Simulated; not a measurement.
# Screening of a field by 12 layers of AlAs(110)

12 layers of AlAs(110) in a weak electric field along the normal (PBEsol in the unnamed code), with the atoms held in place. The curve is the change of the local field over that of the applied one, averaged over planes and then over 2.0 Å along z; ticks mark the 14 atomic layers.

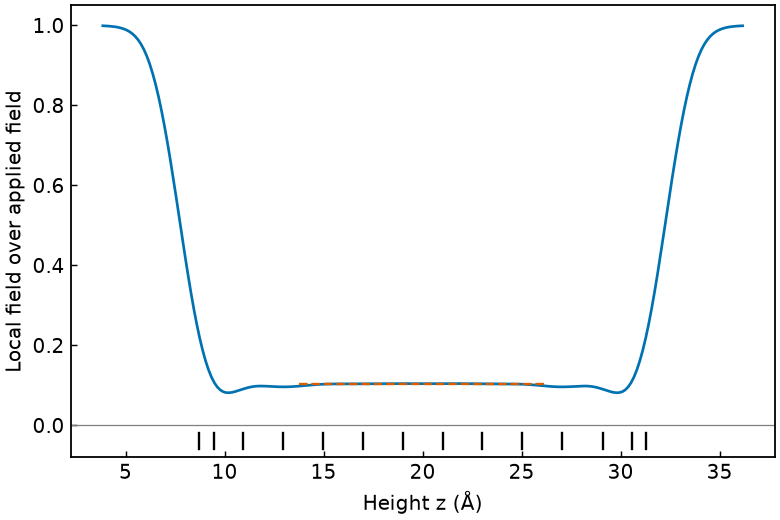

At the edges of the plot the field comes close to the applied one. In the middle it averages 0.10 of the applied field (dashed), whose inverse, about 9.7, is a rough figure for the permittivity of the interior across the layers, from the electrons alone since the atoms are held.

Values given without a source come from calculations.

Measured cost of this study's runs, whether or not they are used above (unnamed code, SCF, PBEsol, AlAs, 24 atoms, k-mesh 8×6×1, cutoff 420 eV): 2 runs, 32 s each, on 16 threads of Arm Neoverse V2, shared host.
